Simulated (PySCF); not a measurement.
## NMR shielding calculation of C5H4F2Se

System: C5H4F2Se.
Method: GIAO PBE0/pcSseg-1 NMR shielding, non-relativistic, gas phase (PySCF 2.14.0).

The geometry comes from this level: GFN2-xTB. Figures and captions count atoms from 1; the log counts them from 0 in places.

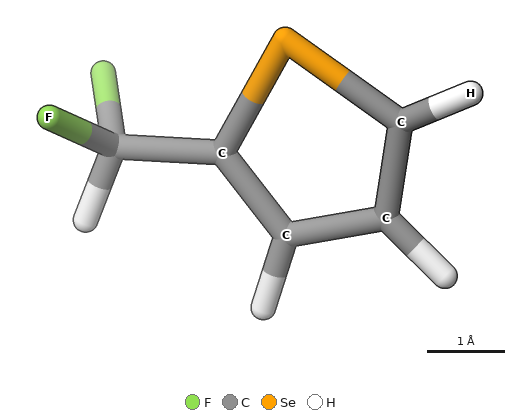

**Figure 1.** The input geometry (stick view, seen at a tilt). Bond lengths as drawn: C–C 1.36 to 1.49 Å, C–F 1.36 Å, C–H 1.08 to 1.10 Å and C–Se 1.85 to 1.86 Å.

## Input
```
{"job": {"kind": "nmr", "xc": "PBE0", "basis": "pcSseg-1"}, "charge": 0, "multiplicity": 1}
F     -2.428011     0.725048     1.264880
C     -1.972678     0.223191     0.085325
F     -2.458627     1.061668    -0.870871
C     -0.488438     0.180038     0.057048
C      0.291152    -0.908849    -0.194796
C      1.679240    -0.644630    -0.172054
C      2.002382     0.647501     0.096852
Se     0.518204     1.718515     0.363718
H     -2.437439    -0.763468    -0.065702
H     -0.116364    -1.885866    -0.393309
H      2.416004    -1.407679    -0.355355
H      2.995774     1.053845     0.158238
```

The first line tells a small driver script what to run in PySCF; the rest is the geometry in Å.

Run on 1 CPU thread, shared host.

Command:
```bash
OMP_NUM_THREADS=1 python <driver script> task.json out
```

## Output
```
coarse grid: 53720 points
cycle   1  E = -2793.0583961432  dE =  4.221e-01  |g| = 9.878e-01  |ddm| = 3.653e+00
cycle   2  E = -2792.9505010686  dE =  1.079e-01  |g| = 1.167e+00  |ddm| = 1.240e+00
cycle   3  E = -2793.1524174131  dE = -2.019e-01  |g| = 2.101e-01  |ddm| = 9.421e-01
cycle   4  E = -2793.1600967633  dE = -7.679e-03  |g| = 1.054e-01  |ddm| = 2.858e-01
cycle   5  E = -2793.1629851022  dE = -2.888e-03  |g| = 2.096e-02  |ddm| = 1.086e-01
cycle   6  E = -2793.1630574945  dE = -7.239e-05  |g| = 6.276e-03  |ddm| = 2.040e-02
cycle   7  E = -2793.1630668811  dE = -9.387e-06  |g| = 2.505e-03  |ddm| = 7.960e-03
final grid: 113816 points
cycle   8  E = -2793.1630651729  dE =  3.590e-06  |g| = 4.429e-03  |ddm| = 6.437e-03
cycle   9  E = -2793.1630512550  dE =  1.392e-05  |g| = 8.424e-03  |ddm| = 1.232e-02
cycle  10  E = -2793.1630701506  dE = -1.890e-05  |g| = 4.203e-04  |ddm| = 8.322e-03
cycle  11  E = -2793.1630701905  dE = -3.988e-08  |g| = 8.938e-05  |ddm| = 4.136e-04
cycle  12  E = -2793.1630701925  dE = -2.020e-09  |g| = 1.510e-05  |ddm| = 9.726e-05
cycle  13  E = -2793.1630701926  dE = -5.139e-11  |g| = 3.359e-06  |ddm| = 1.517e-05
```

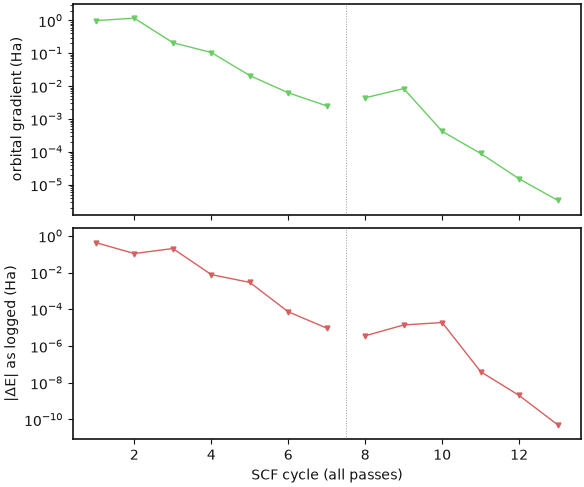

**Figure 2.** Convergence of the self-consistent field: orbital gradient and size of the energy change against the SCF cycle. The dotted line marks the change from a coarse to the final integration grid. The first 7 cycles use a coarse grid, the final grid takes over at cycle 8, and the field converges after 13 cycles in all.

```
converged SCF energy = -2793.1630701926

GIAO shielding tensors (ppm)
atom      isotropic    diamagn.    paramagn.     s11        s22        s33       span
  0 F      276.678     470.540    -193.862    187.381    300.355    342.298    154.917
  1 C       68.081     234.356    -166.274     54.435     69.502     80.307     25.872
  2 F      272.531     470.605    -198.074    181.500    294.794    341.298    159.798
  3 C       28.387     263.409    -235.022    -42.878     13.243    114.797    157.675
  4 C       52.983     250.106    -197.123    -26.573     38.829    146.694    173.268
  5 C       54.392     252.382    -197.990    -26.841     42.403    147.615    174.456
  6 C       39.580     257.289    -217.709    -60.976     36.879    142.837    203.813
  7 Se    1171.843    2995.355   -1823.512    825.595   1251.587   1438.348    612.754
  8 H       24.618      27.309      -2.691     21.680     23.317     28.858      7.179
  9 H       24.301      31.640      -7.339     21.370     23.457     28.076      6.706
 10 H       24.512      29.776      -5.264     21.101     24.100     28.334      7.232
 11 H       23.741      30.159      -6.418     20.837     22.549     27.836      7.000
```

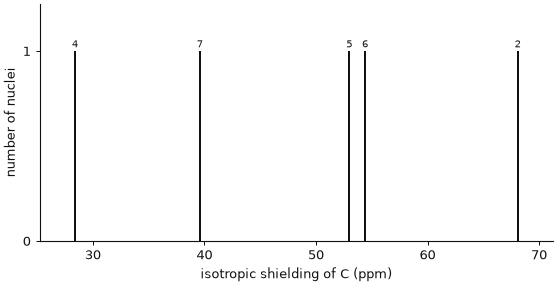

**Figure 3.** Isotropic shieldings of the carbon nuclei in this fixed geometry, labelled by atom number; shielding grows to the right, so chemical shift grows to the left. The least shielded is C4 (28.4 ppm), the most shielded C2 (68.1 ppm).

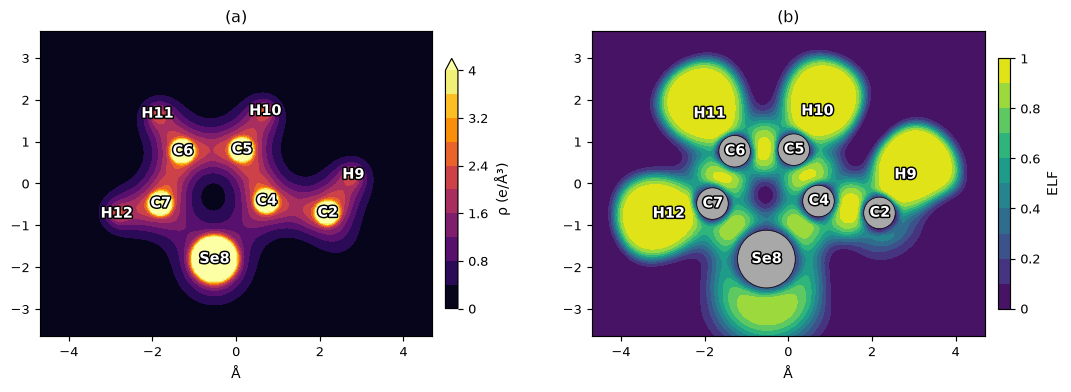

**Figure 4.** (a) electron density; (b) ELF on the plane of atoms C4, C5 and H10. Grey discs, where drawn, cover atomic cores. The section cuts through C, Se and H sites.

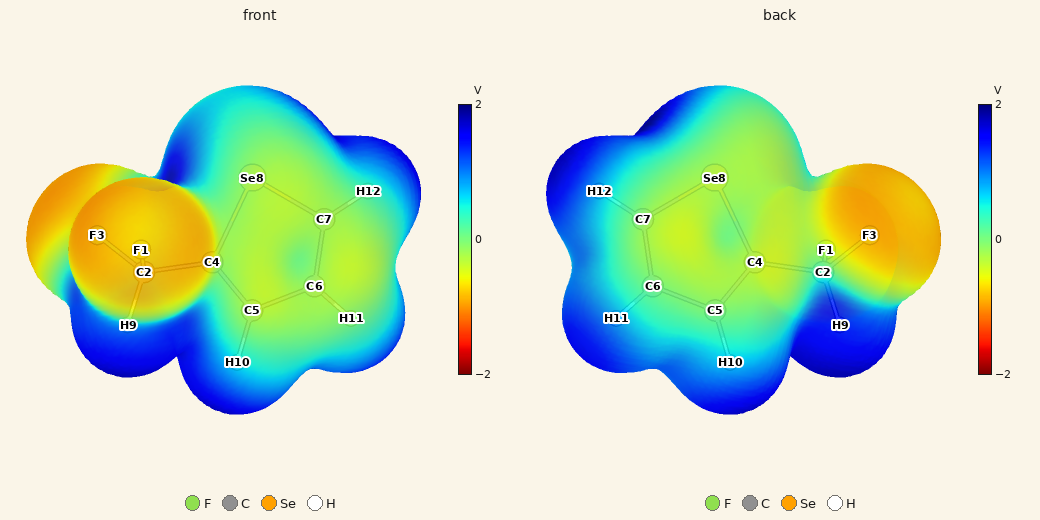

**Figure 5.** The electrostatic potential painted on the density surface at 0.004 e/bohr³, seen at a tilt and from behind; the colour scale runs from red (negative) to blue (positive). A positive charge is drawn to the negative regions and a negative charge to the positive ones.

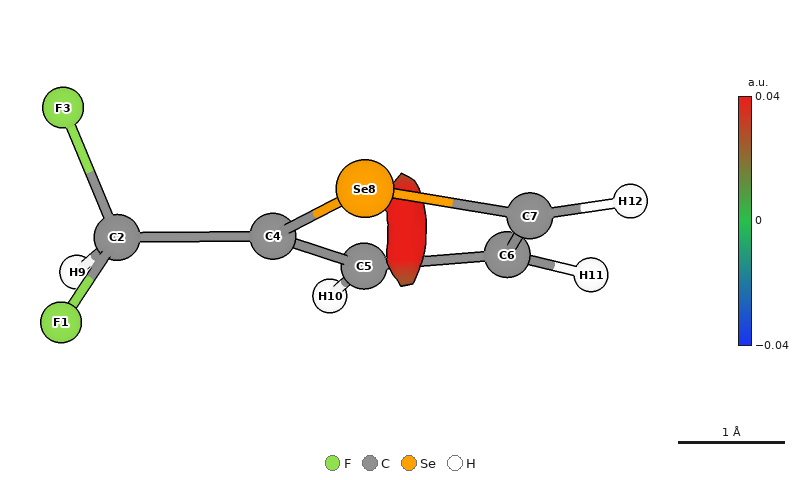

**Figure 6.** Non-covalent interaction (NCI) plot: the surface where the reduced density gradient is 0.5, for densities under 0.05 a.u., coloured by sign(λ₂)ρ; seen from the side.

## Key numbers

- outcome: converged
- total energy: −2793.163070 hartree
- HOMO: −7.27 eV
- LUMO: −1.19 eV
- dipole moment: 2.62 D
- isotropic shielding, F: 272.5 to 276.7 ppm
- isotropic shielding, C: 28.4 to 68.1 ppm
- isotropic shielding, Se: 1171.8 ppm
- isotropic shielding, H: 23.7 to 24.6 ppm
- wall time: 32 s
- peak memory: 0.76 GiB

Spin–orbit coupling is left out, which matters for the heavy atoms.

Hardware: one thread of Arm Neoverse V1. The machine was shared with other jobs.
